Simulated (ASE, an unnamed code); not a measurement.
# Localised basis functions on Σ7 (111) twist boundary in Li (162 atoms), part 2 of 2

Wanted: errors and times of a linear-scaling basis for Σ7 (111) twist boundary in Li (162 atoms). A setting counts as converged where the r.m.s. difference of forces stays under 1 % of the r.m.s. force.

unnamed code; Kohn-Sham DFT, PBE, PAW (set soft_2), plane waves.

The cell: 162 Li. The host structure and its lattice constant were typed by rule, without a check against the phase diagram. Sampling is at Γ alone, for a cell whose shortest periodic width is 11 Å.

So far. Step 2 (Plane-wave single point): Löwdin charges run from +0.03 to +0.16 e, about a mean that is the spilled charge alone. Among metals such projection charges depend strongly on the orbitals used and are no measure of ionicity.

### Step 3. Structure statistics (continued)

Local excerpt of 15 atoms (numbers count through the whole input) about Li32, whose charge lies farthest from its element's mean; x, y, z are measured from there.

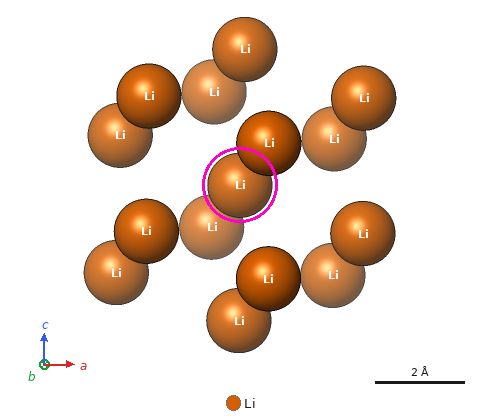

The atoms of the table, within 3.5 Å (arrows a, b, c point along x, y, z); some may hide others; the central atom is ringed.

```
atom      x      y      z  distance (Å)  Löwdin charge (e)     Fx     Fy  Fz (eV/Å)
Li32   0.00   0.00   0.00          0.00               0.03   0.03   0.02       0.04
Li36   0.93  -2.69   1.02          3.02               0.10   0.02  -0.01      -0.04
Li49  -2.79   0.54   1.06          3.03               0.08  -0.01   0.03      -0.07
Li31  -1.86  -2.16  -1.03          3.03               0.11  -0.03   0.00      -0.14
Li29  -0.91   2.71  -1.02          3.04               0.12   0.00   0.00      -0.02
Li12   0.03   0.00  -3.04          3.04               0.11   0.04   0.00      -0.17
Li33   1.88   2.17   1.04          3.05               0.09   0.01   0.01      -0.06
Li53   0.06  -0.01   3.06          3.06               0.08  -0.06   0.05       0.02
Li17   2.86  -0.56  -1.02          3.09               0.10  -0.01  -0.02      -0.13
Li52  -1.86  -2.15   2.01          3.49               0.09   0.00   0.03      -0.01
Li50  -0.91   2.70   2.02          3.50               0.08  -0.01  -0.03      -0.01
Li28  -2.81   0.51  -2.03          3.51               0.10  -0.01  -0.02       0.14
Li37   2.82  -0.51   2.03          3.51               0.10   0.03  -0.02      -0.03
Li16   0.98  -2.72  -2.03          3.53               0.08  -0.09   0.19       0.23
Li13   1.90   2.19  -2.04          3.54               0.09   0.06  -0.02       0.06
```

### Step 4. Support functions medium

With localised support functions most steps grow linearly with size, though the diagonalisation grows faster unless the density matrix is cut; this run measures error and cost at this size.

This step: Kohn-Sham DFT, PBE, PAW (set soft_2), localised support functions (medium) (unnamed code).

Input file input.yaml:

```yaml
crystal:
  lattice:
    - [13.13322, 0.0, 0.0]
    - [-6.56661, 11.3737, 0.0]
    - [0.0, 0.0, 24.31799]
  atoms:
    [... the 162 atom lines of step 2 ...]
kpoints:
  mp_grid: { grid: [1, 1, 1] }
hamiltonian:
  xc: pbe
scf:
  occupations: { method: cold, width: 0.15 }
  eigensolver: { kind: { support_functions: { accuracy: medium } } }
  mixing: { beta: 0.2 }
  max_iter: 150
output:
  forces: true
```

Command:

```sh
$ dft run input.yaml --threads 8 --pin off --max-ram 15872MiB --backend cpu --events-out ev --progress --plain --runs-dir out
```

Numbers of over 12 decimals in the logs are rounded to 6 here.

The log of the run:

```text
Warning: scf.eigensolver.kind.support_functions: disabling space-group detection — the functions' gradient is summed over unrotated k-points, so no spatial operation reduces the k-mesh or symmetrises the density; time reversal is kept, so that k and −k are solved as one point where they differ and the mesh holds both, and exact exchange and, on two spinor components, a DFT+U term hold to it where the run has them: [...]
settings of this run that can trade accuracy for cost: scf.eigensolver.kind.support_functions [...]
[...]
Crystal: 162 atoms, lattice volume = 3632.459 Å³
Basis set: ecut = 420 eV, 70847 PW (Γ), exchange–correlation on 180×180×360 points (8 copies of the dense FFT grid, shifted against one another)
Bands: 292, of which v1, the nominal top of the filled ones, is band 243 counted from 1 (242 counted from 0)
Symmetry: 1 space group operations
k-points: 1
[...]
SCF iter   1: F=—  HF=-33134.390475 eV  |F-HF|=—  |Δ(HF+E_count)|=         —  Δρ=7.96e-3  dr2=3.77e1  ethr=1.00e-1
[...]
SCF iter  13: F=-33142.725672 eV  HF=-33142.725673 eV  |F-HF|=7.17e-7  |Δ(HF+E_count)|=   1.51e-4  S|Δr|=    0.00e0  Δρ=3.48e-6  dr2=1.93e-6  ethr=1.40e-9
SCF 1 converged in 13 iterations: F = -33142.728017 eV  dr2 = 1.93e-6
[...]
SCF converged after 13 iterations
[...]
Free energy (F): -33142.728017 eV
[...]
Internal energy: -33142.021126 eV  (E = F + TS)
E sigma→0 (E₀):  -33142.492387 eV
Entropy (-TS):   -0.706891 eV (-4.364 meV/atom)
Fermi energy:    0.738164 eV
[...]
--- Forces (eV/Å), atoms counted from 1 ---
  atom   1  Li    -1.11895885     0.97475141     0.73049910
  atom   2  Li    -0.03864306    -0.30306608     0.26586428
  atom   3  Li    -0.26760412    -0.62526721     0.74289335
  atom   4  Li     0.01373812     0.13990245    -0.07477876
  atom   5  Li     0.11418574    -0.25791519     0.20844349
  atom   6  Li     0.39464364     0.01746414     1.37033284
  atom   7  Li    -0.01579719     0.00484123    -0.09169654
  atom   8  Li    -0.01564165     0.08083776    -0.12315315
  atom   9  Li    -0.01765060    -0.00526691    -0.03465736
  atom  10  Li     0.00730827     0.00054282    -0.05703946
  atom  11  Li     0.02572696     0.27999768     0.03657136
  atom  12  Li     0.03884052     0.00214876    -0.17051532
  atom  13  Li     0.06186481    -0.02068811     0.06187997
  atom  14  Li     0.01066997     0.01724026    -0.07570539
[...]
atom 161  Li     0.14571953     0.39218606    -0.35568999
  atom 162  Li     0.35264481    -0.29958900    -0.39895575
  max |Σ_I F_I| component: 1.76e-3 eV/Å
--- Band table (eV) ---
[...]
guard bands above this table: 24 of the run's 292 bands (output.publish_guard_bands: true publishes all)
[...]
```

The job ended after 76 s (8 threads of Intel Xeon Platinum 8488C (Sapphire Rapids), shared host; peak memory 4.8 GiB).

The program notes that the band table was not solved further than the SCF left it and it switched symmetry off.

Keys that differ from the reference: support_functions.accuracy = "medium", scf.max_iter = 150 and scf.mixing.beta = 0.2.

Forces differ from the reference by 0.81 meV/Å r.m.s., 0.28 % of their size, well within a tolerance of 1 %; the energy by -0.20 meV/atom. It took 76 s and 13 cycles; the reference's time can't be set against it, since the two runs asked for unlike analyses.

### Step 5. Cost against change

Each row is set against the plane-wave reference (Kohn-Sham DFT, PBE, PAW (set soft_2), plane waves; r.m.s. force component 0.284 eV/Å). Energies are set beside the reference only for runs with its functional, potentials and electron count. Times are for 8 threads of Intel Xeon Platinum 8488C (Sapphire Rapids), shared host. The reference's time includes the DOS, the stress and grids, which some other runs skip.

```
                     run  Δ force, r.m.s. (meV/Å)  share of r.m.s. force (%)  Δ energy (meV/atom)  cycles  time  host memory (GiB)
               reference                        -                          -                    -       8  17 s                4.0
support functions medium                    0.806                      0.284               -0.203      13  76 s                4.8
```

### Step 6. What came out

| Property | Result |
| --- | --- |
| free energy per atom | -204.5845 eV/atom |
| density | 0.514 g/cm³ |
| pressure | -0.5351 GPa |
| r.m.s. force component | 0.2835 eV/Å |
| wall time of the 2 DFT runs | 93 s |

Against plane waves at 420 eV, the forces differ by 0.81 meV/Å (0.28 %) with support functions medium. At 162 atoms the run with support functions medium takes roughly 4.4 times the time of plane waves (whose run also made extra analyses, so the like-for-like ratio is larger), in 13 SCF cycles against 8. Differences between support functions and plane waves include what basis error the plane-wave run still has.

25 levels are partly filled, by over 2 % (at Γ alone), as in a metal.

**Limits.** The geometry was built by rule, was displaced at random and isn't relaxed at this level: its force components are 0.28 eV/Å r.m.s.

[Logs are printed without paths, hosts, clocks, repeated set-up lines and the standing remarks that a program may print on its own settings, such as how far it seeks lower states.]

[Hosts, paths, dates, database ids (printed as entryN), source tags and the programs' standing remarks are cut or masked in the printed files.]
